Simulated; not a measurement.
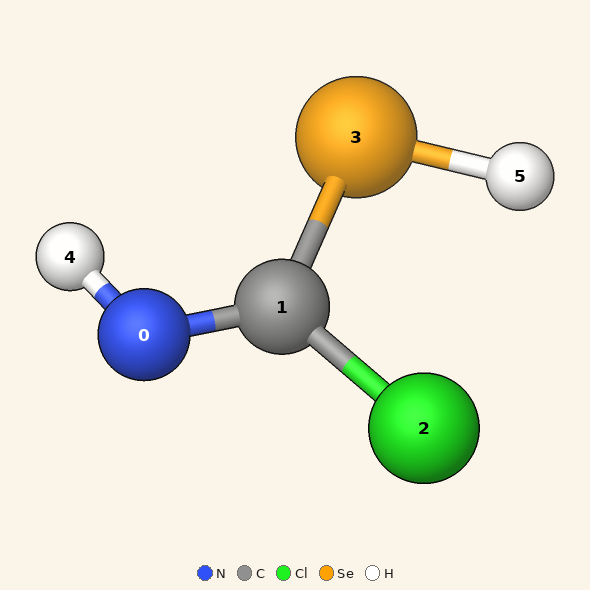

The structure as it stands in the input. Atoms are numbered from 0, in the order of the input.

Input file:

```yaml
crystal:
  periodic: [false, false, false]
  atoms:
    - {symbol: N, position_ang: [1.357649, -0.272850, -0.656432]}
    - {symbol: C, position_ang: [0.167329, -0.225179, -0.287227]}
    - {symbol: Cl, position_ang: [-1.009415, -1.221516, -1.081950]}
    - {symbol: Se, position_ang: [-0.525246, 0.876098, 1.122153]}
    - {symbol: H, position_ang: [1.966072, 0.348379, -0.128365]}
    - {symbol: H, position_ang: [-1.914190, 0.430967, 0.985720]}
basis:
  gaussian: {orbitals: def2-SVP}
hamiltonian: {xc: {name: revPBE}, dispersion: d4}
md: {timestep: 2 fs, n_steps: 20, ensemble: nvt_nose_hoover, temperature: 1500, initial_velocities: maxwell_boltzmann, seed: 870}
```

Command:

```sh
dft run in.yaml --threads 2 --pin off --events-out ev --progress --plain --max-ram 4352MiB
```

Result (its end):

```
mean field -80408.70991051 eV, -2954.9655862301 hartree, gradient 1.6e-5 eV, S^2 0.000000; 1 other end points of the search recorded, 0 dependent functions left out
the calculation of the forces begins
reference -80408.70994224 eV, -2954.9655873960 hartree; 33, 33 occupied and 55, 55 virtual orbitals, 987 factors
md step    20: t =    40.00 fs  T =   987.4 K  F+E_penalty+E_count = -80409.18438658 eV  E_kin = 0.510545 eV  conserved = -80408.70740459 eV  (30 SCF iters, 9 dispersion substeps)
Total energy: -80409.18441831 eV, -2954.9830240701 hartree
Atom 0 at     1.412193    -0.276522    -0.709774 Å, force     0.731216     0.208685     0.351610 eV/Å
Atom 1 at     0.267997    -0.322785    -0.204839 Å, force    -2.184921     0.438080    -0.887383 eV/Å
Atom 2 at    -1.044617    -1.242672    -1.134559 Å, force     0.809111     0.196132     0.783678 eV/Å
Atom 3 at    -0.536154     0.907410     1.138956 Å, force    -1.215266    -2.024410    -0.088160 eV/Å
Atom 4 at     1.932794     0.422109    -0.149237 Å, force     0.531442    -0.215799    -0.133838 eV/Å
Atom 5 at    -1.745793    -0.137816     1.299866 Å, force     1.328419     1.397312    -0.025907 eV/Å
Dipole moment:    -0.043850     0.270997     0.376881 e Å
```

The calculation finished and met its thresholds.

The calculation behind this (6 atoms in its input) took 30 s (wall time) on 2 threads of Arm Neoverse V1. The host was shared, so the time is rough. The program was a development build.
